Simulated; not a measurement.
# Layer-resolved density of states of SrTiO₃ (001), TiO₂ faces, 6 units

The density of states of SrTiO₃ (001), TiO₂ faces, 6 units, projected onto the atoms of each layer (PBEsol, 8 × 8 k-points in the plane). Symbols along the top name the layers, the dashed line is the valence edge. The brightest or darkest 1 % of values share one colour.

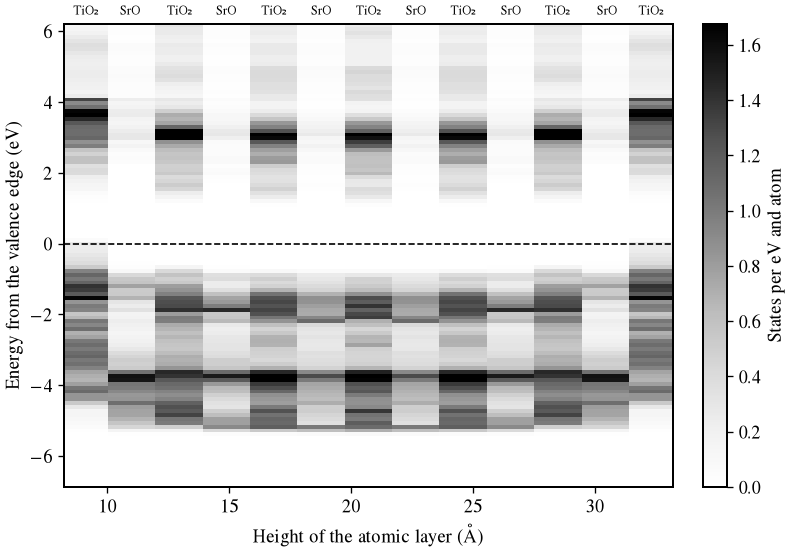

On this mesh of k-points the gap is 0.97 eV, and no layer has states in it. In the top 1 eV of the valence band the TiO₂ layers at 9.1 and 32.3 Å have the most states per atom (0.54 per eV), in the lowest 1 eV of the conduction band the TiO₂ layers at 13.0, 16.8, 24.6 and 28.5 Å (0.25). Only some of the empty bands were computed, so the map stops below the last of them and may lack states near its top.

Measured cost: 26 s on 16 threads of Arm Neoverse V2, shared host (SCF and DOS, PBEsol, Sr6Ti7O20, 33 atoms, k-mesh 8×8×1, cutoff 420 eV).
